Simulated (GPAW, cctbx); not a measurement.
# Where the spherical-atom model fails for BaIrO₃

BaIrO₃ in the cubic space group Pm3̄m, with a = 4.069 Å. X-ray intensities were simulated from a density by PBE in GPAW (a 550 eV cutoff and 5 × 5 × 5 k-points), with known thermal motion and noise (60,000 counts for the strongest reflection, and 1 % on top), and then refined in cctbx with spherical atoms, as is usual. The goodness of fit tells how far the misfit exceeds the noise, for three ranges of the data; d is the spacing of the reflecting planes.

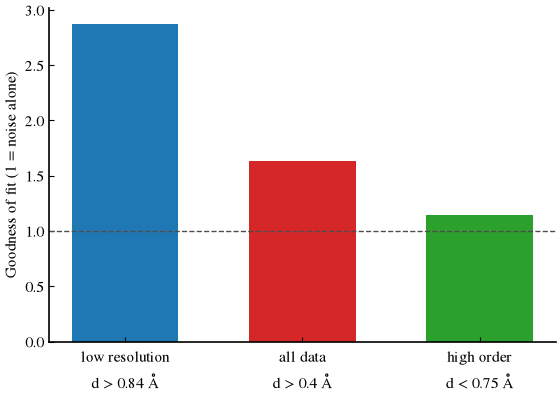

With the low-resolution data alone the goodness of fit is 2.9, with the high-order data 1.1. Electrons moved by bonding scatter mostly to low angles, and spherical atoms can't follow them there. In all three fits the displacement parameters stay within 5 % or three standard uncertainties of the true ones.

| data | unique reflections | goodness of fit | R1 (%) |
| --- | --- | --- | --- |
| low resolution | 23 | 2.87 | 0.34 |
| all data | 148 | 1.64 | 0.28 |
| high order | 116 | 1.15 | 0.23 |

Whether BaIrO₃ takes this structure at room conditions isn't tested here.

Wall times of the underlying runs (BaIrO3), on shared hosts:

| program | run | level | atoms | k-mesh | cutoff | hardware | runs | wall time |
| --- | --- | --- | --- | --- | --- | --- | --- | --- |
| GPAW | SCF and density | PBE | 5 | 5×5×5 | 550 eV | 4 MPI ranks of AMD EPYC 9B14 (Zen 4) | 1 | 7.8 s |
| cctbx | simulated reflections | – | – | – | – | 1 thread of AMD EPYC 9B14 (Zen 4) | 1 | 0.23 s |
| cctbx | refinement | – | – | – | – | 1 thread of AMD EPYC 9B14 (Zen 4) | 3 | 0.28 to 0.31 s each |

Each time is that of one step. Some steps read the files of earlier runs, which need not all be listed here.
